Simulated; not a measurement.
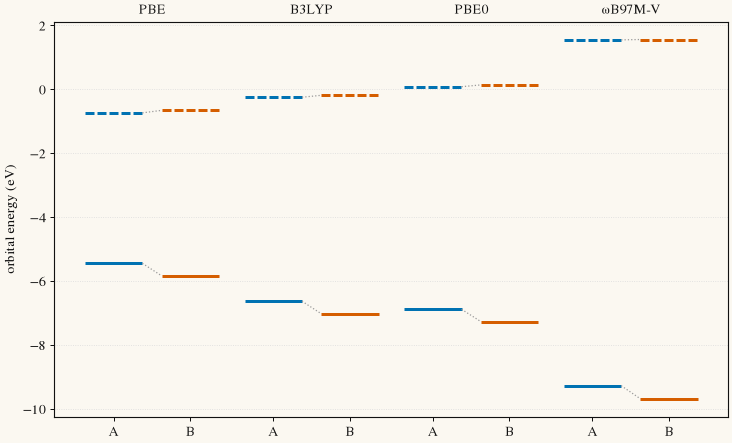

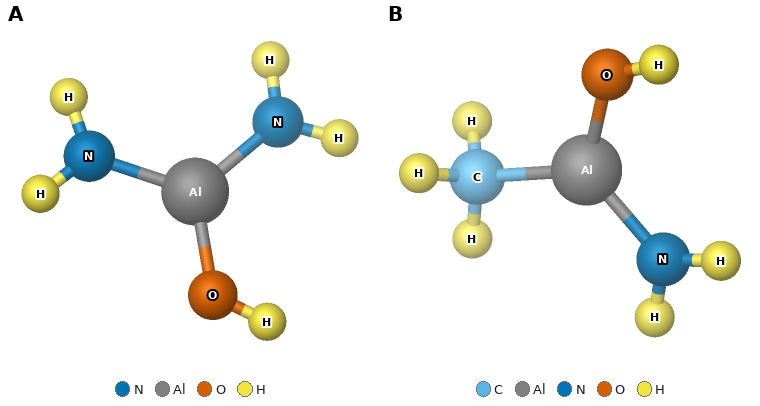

One change: A, AlN₂H₅O (SMILES [NH2][Al]([NH2])[OH]), becomes B, CH₆AlNO (SMILES [CH3][Al]([NH2])[OH]). NH₂ on Al is replaced by CH₃. HOMO (solid) and LUMO (dashed) computed in def2-TZVPP at PBE0-D4/def2-TZVP geometries, both minima by their frequencies, gas phase. Empty levels above zero depend strongly on the basis.

What does the change do to HOMO and LUMO?

Answer. PBE: the HOMO falls by 0.39 eV, the LUMO rises by 0.08 eV, and the separation goes from 4.71 to 5.18 eV. B3LYP: the HOMO falls by 0.39 eV, the LUMO rises by 0.06 eV, and the separation goes from 6.38 to 6.83 eV. PBE0: the HOMO falls by 0.38 eV, the LUMO rises by 0.06 eV, and the separation goes from 6.97 to 7.41 eV. ωB97M-V: the HOMO falls by 0.41 eV, the LUMO hardly moves, and the separation goes from 10.82 to 11.25 eV.

Do the functionals agree on the effect?

Answer. They agree on the direction for both levels; the HOMO shift lies between −0.41 and −0.38 eV and the LUMO shift between 0.01 and 0.08 eV, while the separations themselves differ by up to 6.1 eV between functionals.
